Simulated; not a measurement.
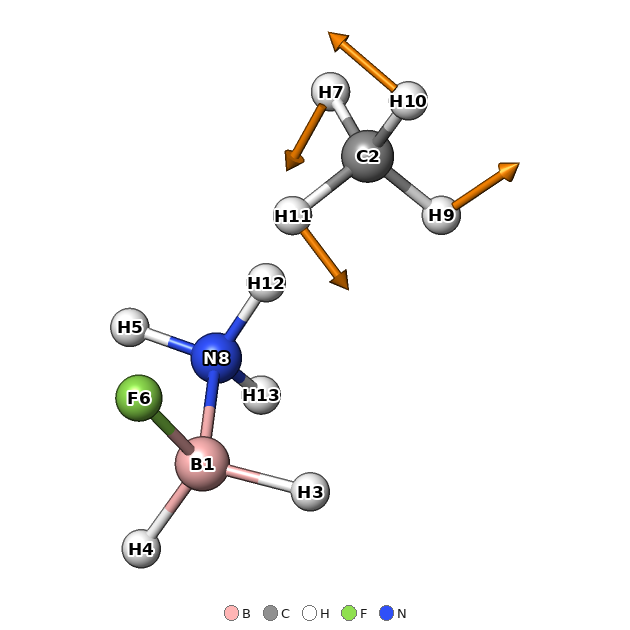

The arrows show one normal mode. Harmonic vibrations computed with RKS PBE0-D4/def2-TZVP at a stationary point of the same level.

**At what wavenumber does it lie?**

122 cm⁻¹; it is mode 5 of 33 counted from the lowest.

The PBE0-D4/def2-TZVP vibrational analysis behind this (13 atoms in its input) needed 87 s on 4 threads of Arm Neoverse V2. The host was shared with other jobs. The program was a development build.
